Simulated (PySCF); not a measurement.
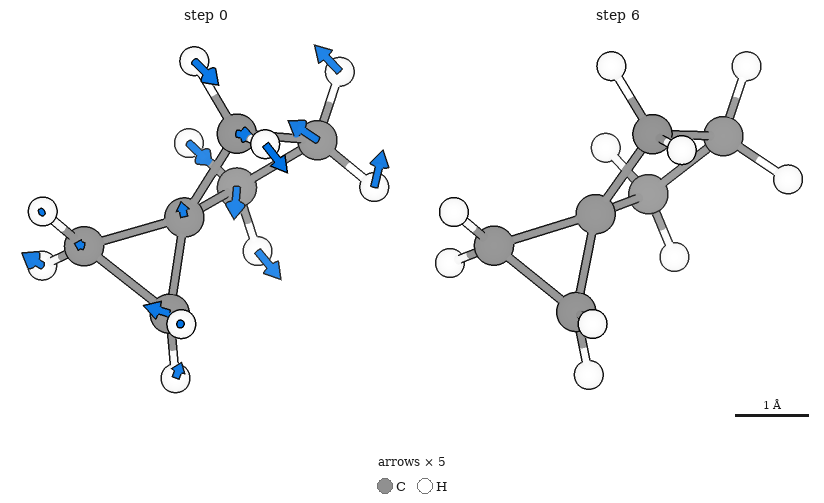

The structure of C₆H₁₀ before (left) and after (right) a relaxation, at one scale. The blue arrows give the displacements, magnified 5 times.

A ball-and-stick model, seen from a free direction.

The start comes from MMFF94s. Its atoms were then displaced at random by about 0.03 Å.

These are results of PBE0-D3(BJ)/def2-SVP geometry optimisation, gas phase (PySCF 2.14.0, density-fitted response routines), not measurements. 

Question: Summarise the run.

Answer: After 6 geometry steps the energy has fallen by 15.1 kcal/mol. The largest moves after the best rigid fit, 0.11 Å, are those of C and H atoms. Largest moves by element: H 0.11 Å, C 0.11 Å. Some distances before and after: C–C 1.600 → 1.526 Å, C–H 1.165 → 1.102 Å, C–H 1.039 → 1.100 Å, C–C 1.550 → 1.505 Å. Among the angles between lasting bonds that change: C–C–H 107.5° → 117.3°, C–C–H 120.2° → 112.3°, C–C–H 109.9° → 117.3°.

Cost: the PBE0-D3(BJ)/def2-SVP geometry optimisation behind this (16 atoms in its input) took 43 s on one thread of Arm Neoverse V1, with a peak memory of 0.58 GiB. The host was shared, so the time is rough.
